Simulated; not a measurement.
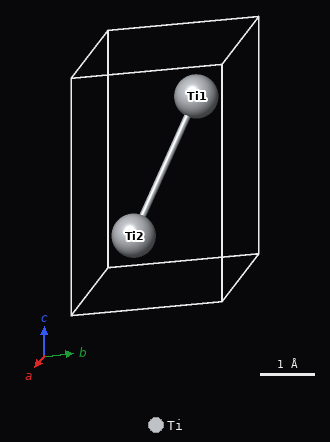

**Figure 1.** The structure (ball-and-stick view of the cell of the calculation, seen slightly off an axis; atoms are numbered from 1 in the order of the input). An atom can appear more than once, as a periodic image. Near neighbours in the periodic cell (some may lie outside the picture): Ti has 12 Ti at 2.90 to 2.95 Å.

## Two runs on Ti

System: Ti (2 atoms in the cell).
Method of run 1: DFT, r2SCAN, plane waves, PAW, no spin polarisation.

Text and figures count atoms from 1; the logs count them from 0 in places.

**Input file, run 1**
```yaml
crystal:
  lattice:
    - [2.950000246908, 2.886764380227e-11, 0.0]
    - [-1.475000123479, 2.554775154978, 0.0]
    - [0.0, 0.0, 4.6846003921]
  atoms:
    - { symbol: Ti, position: [0.3333333333333, 0.6666666666667, 0.75] }
    - { symbol: Ti, position: [0.6666666666667, 0.3333333333333, 0.25] }
basis:
  ecutwfc: 500
  ecutrho_ratio: 4
kpoints:
  mp_grid: { grid: [14, 14, 8], shift: [0.5, 0.5, 0.5] }
hamiltonian:
  xc: r2scan
scf:
  occupations: { method: gaussian, width: 0.05 }
output:
  forces: true
  stress: true
```

Launched with:
```bash
dft run input.yaml --threads 4 --pin off --max-ram 9216MiB --backend cpu --events-out ev --progress --plain --runs-dir out
```

Hardware: 4 threads of Arm Neoverse V1, 24 GiB of memory available, shared host.

**Output, shortened to warnings, some set-up lines, iterations and results (run 1)**
```
Warning: crystal.symmetry: narrowed to the stabiliser of the k-point mesh — unitary ops 24 → 8; excluded 16 operations that carry a point of the 14×14×8 mesh (shift [0.5, 0.5, 0.5]) off the mesh (the run samples exactly the mesh kpoints.mp_grid names, as under crystal.symmetry.detect: false, and its converged state has the mesh's symmetry, not the crystal's; ε∞, the Born charges and the force …
Basis set: ecut = 500 eV, 929 PW (Γ), exchange–correlation on 96×96×144 points (64 copies of the dense FFT grid, shifted against one another)
Symmetry: 8 space group operations
k-points: 224 of 1568
Initial density: superposition of atomic densities (neutral atoms: chi_scale 0, normalization atom), corrected by the library's trained network
[...]
SCF iter   1: F=—  HF=-5008.697181 eV  |F-HF|=—  |Δ(HF+E_count)|=         —  Δρ=1.69e-2  dr2=9.06e-2  dr2_τ=1.49e-2  ethr=1.77e-3  ⟨swp⟩=4.1  Hψ=15063  notcnv=0
SCF iter   2: F=—  HF=-5008.734941 eV  |F-HF|=—  |Δ(HF+E_count)|=   3.78e-2  Δρ=5.84e-3  dr2=1.05e-2  dr2_τ=8.56e-4  ethr=3.78e-4  ⟨swp⟩=3.0  Hψ=8584  notcnv=0  defer=16
SCF iter   3: F=—  HF=-5008.735206 eV  |F-HF|=—  |Δ(HF+E_count)|=   2.65e-4  Δρ=1.60e-3  dr2=3.85e-4  dr2_τ=1.02e-4  ethr=4.36e-5  ⟨swp⟩=2.9  Hψ=6779  notcnv=0  defer=16
SCF iter   4: F=—  HF=-5008.735806 eV  |F-HF|=—  |Δ(HF+E_count)|=   6.00e-4  Δρ=3.49e-4  dr2=1.69e-5  dr2_τ=2.25e-6  ethr=1.61e-6  ⟨swp⟩=2.1  Hψ=6597  notcnv=0  defer=16
SCF iter   5: F=—  HF=-5008.735837 eV  |F-HF|=—  |Δ(HF+E_count)|=   3.10e-5  Δρ=2.53e-5  dr2=1.38e-7  dr2_τ=1.30e-8  ethr=7.05e-8  ⟨swp⟩=2.1  Hψ=5815  notcnv=0  defer=16
SCF iter   6: F=-5008.735837 eV  HF=-5008.735837 eV  |F-HF|=6.73e-11  |Δ(HF+E_count)|=   3.37e-8  Δρ=5.08e-6  dr2=4.87e-9  dr2_τ=4.17e-10  ethr=4.17e-10  ⟨swp⟩=4.0  Hψ=10664  …
SCF 1 converged in 6 iterations: F = -5008.735837 eV  dr2 = 4.87e-9
SCF converged after 6 iterations
Free energy (F): -5008.735837 eV
Harris-Foulkes:  -5008.735837 eV  (|F-HF|=6.73e-11)
Internal energy: -5008.733816 eV  (E = F + TS)
E sigma→0 (E₀):  -5008.734827 eV
Entropy (-TS):   -0.002021 eV (-1.011 meV/atom)
Fermi energy:    13.166403 eV
--- Per-component energies (eV) ---
  E_band       = -348.076012
  E_kinetic    = 543.748339
  E_local      = -1636.399596  (includes V_loc(G=0)·N_el)
  E_nonlocal   = 14.382779
  E_hartree    = 668.323596
  E_xc         = -185.374883
  E_vxc        = -264.927064  (∫ρ·V_xc dr)
  E_paw        = -2113.163711  (= ΣΔE_a)
  E_vpaw       = -359.747043  (= ΣTr[D̂ρ^β])
  E_aug_tail   = 0.000169  (compensation charges beyond the density's cutoff)
  E_vtau       = 18.216509  (kinetic-family band-sum trace: ∫τ·v_τ [+ j·A + Jᵃ·Aᵃ] dr)
  E_ewald      = -2299.743594
  E_core_change = -0.506914  (= ΣΔE_core)
  E_smearing   = -0.002021  (= −TS)
  E_closure    = -0.000000  (closes the sum)
  Σ components = -5008.735837   (vs F -5008.735837, Δ=0.00e0)
--- Forces (eV/Å), atoms counted from 1 ---
  atom   1  Ti     0.00280905    -0.00162181     0.00000000
  atom   2  Ti    -0.00280905     0.00162181     0.00000000
  max |Σ_I F_I| component: 0.00e0 eV/Å
--- Stress (GPa, compression-positive) ---
       -2.063169       0.033711       0.000000
        0.033711      -2.024244       0.000000
        0.000000       0.000000      -2.725006
  P = ⅓ Tr σ = -2.2708 GPa (-22.708 kbar)
```

For run 2 the input was changed thus:
```diff
-  mp_grid: { grid: [14, 14, 8], shift: [0.5, 0.5, 0.5] }
+  mp_grid: { grid: [14, 14, 8] }
+  max_iter: 60
+magnetization:
+  spin_polarized: true
+  initial_magnetization: 15
```

Predict how the results change.

With the same functional and potentials, run 2 lies 0.38 meV per atom lower (other lines of the input change too). With spin allowed, the absolute moment of the cell comes to 0.00 μB. The SCF takes 16 iterations against 6. The irreducible k-points go from 224 to 120. On the same kind of shared host run 2 took about 2.7 times as long. The two runs start from different initial densities, which also moves the count.

**Output, shortened to warnings, some set-up lines, iterations and results (run 2)**
```
Warning: where an SCF of this run starts from atoms to list the orders of its open shells, Ti (sites 0, 1, from 0) starts with 2.00 μB on its 3d shell, in the place of the 7.50 μB that the deck gives it: its open shells can hold no more by Hund's first rule. To start from spheres of the given moment, type scf.initial_density.shell_occupations: []
WARN: the starting moments were not kept: the SCF closed with an absolute magnetisation of 8.5e-6 μB, where they sum to 15 μB in size (2 sites). That is at most 0.1 of that sum. Measured as dr2_m measures the in/out step, that magnetisation stands 9.4e-12 eV from none, at or under the dr2_threshold of 1.0e-7 eV: it is no larger than a step whose dr2_m would equal this threshold. The system may …
Basis set: ecut = 500 eV, 929 PW (Γ), exchange–correlation on 96×96×144 points (64 copies of the dense FFT grid, shifted against one another)
Symmetry: 24 space group operations
k-points: 120 of 1568
Initial density: superposition of atomic densities (chi_scale 0.1, normalization cell)
[...]
SCF iter   1: F=—  HF=-4848.663163 eV  |F-HF|=—  |Δ(HF+E_count)|=         —  Δρ=3.12e-1 (↑2.40e-1 ↓3.12e-1)  dr2=2.46e0  dr2_τ=1.66e0  dr2_m=2.44e1  M=15.000 μB ∫|m|=15.000 …
SCF iter   2: F=—  HF=-5004.031416 eV  |F-HF|=—  |Δ(HF+E_count)|=         —  Δρ=8.86e-2 (↑5.58e-2 ↓8.86e-2)  dr2=3.97e-1  dr2_τ=1.10e0  dr2_m=1.65e0  M=5.230 μB ∫|m|=5.230 μB …
SCF iter   3: F=—  HF=-5006.085041 eV  |F-HF|=—  |Δ(HF+E_count)|=    2.05e0  Δρ=3.01e-2 (↑3.01e-2 ↓2.30e-2)  dr2=7.70e-2  dr2_τ=1.48e-2  dr2_m=2.12e-1  M=4.347 μB ∫|m|=4.347 …
SCF iter   4: F=—  HF=-5009.699325 eV  |F-HF|=—  |Δ(HF+E_count)|=         —  Δρ=9.02e-2 (↑9.02e-2 ↓7.75e-2)  dr2=1.61e-1  dr2_τ=1.25e-1  dr2_m=2.25e0  M=0.781 μB ∫|m|=0.784 …
SCF iter   5: F=—  HF=-5008.605538 eV  |F-HF|=—  |Δ(HF+E_count)|=    1.09e0  Δρ=1.13e-2 (↑7.79e-3 ↓1.13e-2)  dr2=1.36e-2  dr2_τ=2.01e-3  dr2_m=2.36e-2  M=0.307 μB ∫|m|=0.319 …
[... 7 lines ...]
SCF iter  13: F=—  HF=-5008.736595 eV  |F-HF|=—  |Δ(HF+E_count)|=   4.27e-8  Δρ=3.70e-6 (↑3.70e-6 ↓3.59e-6)  dr2=1.72e-9  dr2_τ=1.51e-10  dr2_m=3.27e-9  M=0.000 μB ∫|m|=0.000 …
SCF iter  14: F=—  HF=-5008.736595 eV  |F-HF|=—  |Δ(HF+E_count)|=   7.26e-9  Δρ=1.02e-6 (↑9.07e-7 ↓1.02e-6)  dr2=2.58e-10  dr2_τ=1.36e-11  dr2_m=1.72e-10  M=-0.000 μB …
SCF iter  15: F=—  HF=-5008.736595 eV  |F-HF|=—  |Δ(HF+E_count)|=  1.00e-10  Δρ=8.51e-7 (↑6.81e-7 ↓8.51e-7)  dr2=1.14e-10  dr2_τ=4.63e-12  dr2_m=1.33e-10  M=0.000 μB …
SCF iter  16: F=-5008.736595 eV  HF=-5008.736595 eV  |F-HF|=5.09e-11  |Δ(HF+E_count)|=   1.04e-9  Δρ=1.60e-7 (↑1.60e-7 ↓1.57e-7)  dr2=2.12e-12  dr2_τ=2.34e-13  dr2_m=6.60e-12 …
SCF 1 converged in 16 iterations: F = -5008.736595 eV  dr2 = 2.12e-12
WARN: the starting moments were not kept: the SCF closed with an absolute magnetisation of 8.5e-6 μB, where they sum to 15 μB in size (2 sites). That is at most 0.1 of that sum. Measured as dr2_m measures the in/out step, that magnetisation stands 9.4e-12 eV from none, at or under the dr2_threshold …
this state was not tested for a lower state beside it, because the mixer in use, unlike msr1, does not test its closes by its own steps (another_mixer; see scf.mixing.algorithm and scf.lower_state_search)
SCF converged after 16 iterations
Magnetization: -0.0000 μB (12.0000 up, 12.0000 down)
Absolute magnetization: 0.0000 μB (∫|ρ↑−ρ↓|, with the PAW one-centre terms)
Spin contamination: 0.0000 ħ² per cell (⟨S²⟩ above its minimum at these occupations)
Per-site moments (μB) at R_I (Å): [(-1.3580450770345497e-6, 1.1946276345691), (-1.3580450770307065e-6, 1.1946276345691)]
Free energy (F): -5008.736595 eV
Harris-Foulkes:  -5008.736595 eV  (|F-HF|=5.09e-11)
Internal energy: -5008.734743 eV  (E = F + TS)
E sigma→0 (E₀):  -5008.735669 eV
Entropy (-TS):   -0.001852 eV (-0.926 meV/atom)
Fermi energy:    13.171040 eV
--- Per-component energies (eV) ---
  E_band       = -348.003245
  E_kinetic    = 543.772472
  E_local      = -1636.530154  (includes V_loc(G=0)·N_el)
[...]
```

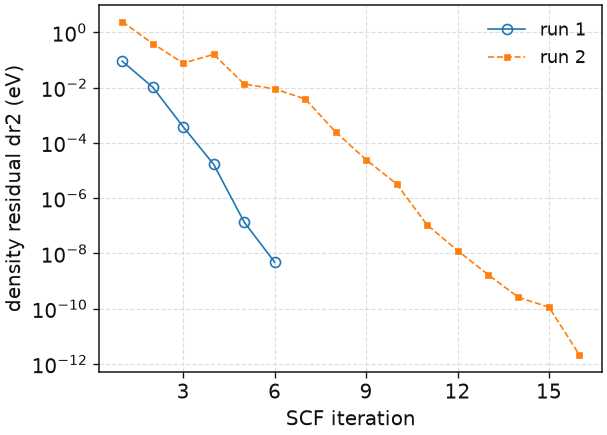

**Figure 2.** Convergence of the two runs: density residual dr2 against the SCF iteration. Run 1 takes 6 iterations in all, and run 2 takes 16.

**The two runs side by side**

| quantity | run 1 | run 2 |
| --- | --- | --- |
| outcome | converged | converged |
| free energy per atom (eV) | −2504.3679 | −2504.3683 |
| energy per atom, smearing taken to zero (eV) | −2504.3674 | −2504.3678 |
| pressure (GPa) | −2.27 | −2.35 |
| largest force (eV/Å) | 0.003 | 0.000 |
| SCF iterations | 6 | 16 |
| irreducible k-points | 224 | 120 |
| plane waves at Γ | 929 | 929 |
| net moment of the cell (μB) | – | 0.00 |
| absolute moment of the cell (μB) | – | 0.00 |
| wall time (shared host) | 4.1 s | 11 s |

For run 1: Warnings: the k-point mesh lowers the symmetry that the run can use. For run 2: This input holds a deliberate fault: an impossible spin (`magnetization`). It did no harm here: the run converged to the energy of the sound run within 1 meV per atom. Warnings: some starting moments were not kept; the state was not tested for a lower one.
